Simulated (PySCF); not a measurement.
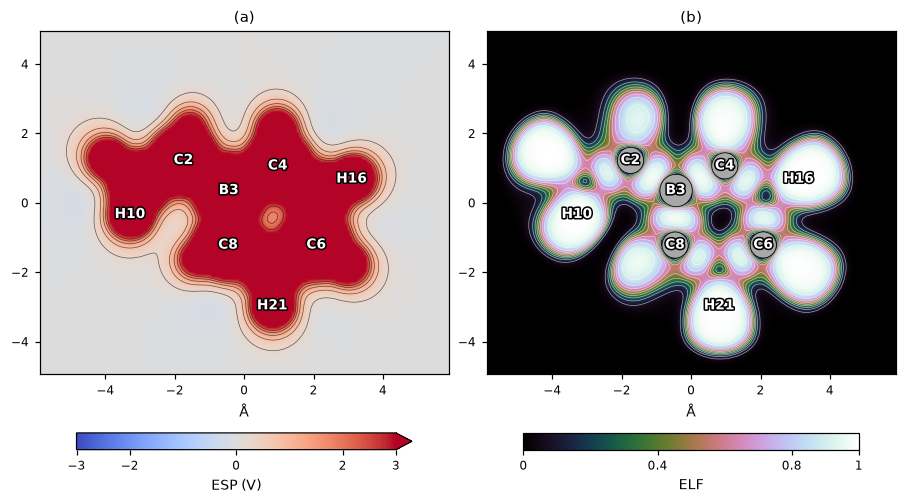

Figure. C7H15B (SMILES CCB1CCCCC1). (a) electrostatic potential; (b) ELF on the plane of atoms C2, B3 and C8. Grey discs cover the atomic cores in the ELF map.

Geometry: PBE0-D3(BJ)/def2-SVP.

Method: wB97X-D/def2-SVPD, SCF density, gas phase (PySCF 2.14.0).

```xyz
23

C     3.5996    1.0958    0.0849
C     2.6384    0.0759   -0.5122
B     1.1093    0.1708   -0.1500
C     0.1959   -1.1061   -0.2774
C    -1.3044   -0.8396   -0.3992
C    -1.7707    0.2706    0.5379
C    -1.0596    1.5917    0.2622
C     0.4582    1.4860    0.4205
H     3.6516    1.0031    1.1817
H     3.2854    2.1284   -0.1325
H     4.6252    0.9789   -0.3000
H     2.6180    0.1845   -1.6199
H     3.0064   -0.9551   -0.3609
H     0.3991   -1.6269    0.6853
H     0.5593   -1.8111   -1.0449
H    -1.8854   -1.7592   -0.2151
H    -1.5376   -0.5414   -1.4378
H    -2.8610    0.4062    0.4461
H    -1.5878   -0.0332    1.5861
H    -1.2933    1.9032   -0.7722
H    -1.4688    2.3839    0.9114
H     0.7151    1.4229    1.5022
H     0.9715    2.4005    0.0794
```

Q: Interpret the plot.

A:
- The plane passes through C, B and H nuclei.
- C–B (1.57 Å): the ELF peaks at about 1 between the atoms: a covalent bond.
- The potential has no marked negative region in this plane.

Run time: the TDDFT wB97X-D/def2-SVPD run behind this (23 atoms in its input) took 7.8 min of wall time on one thread of Intel Xeon at 2.7 GHz, with a peak memory of 1.4 GiB. The host was shared with other jobs.
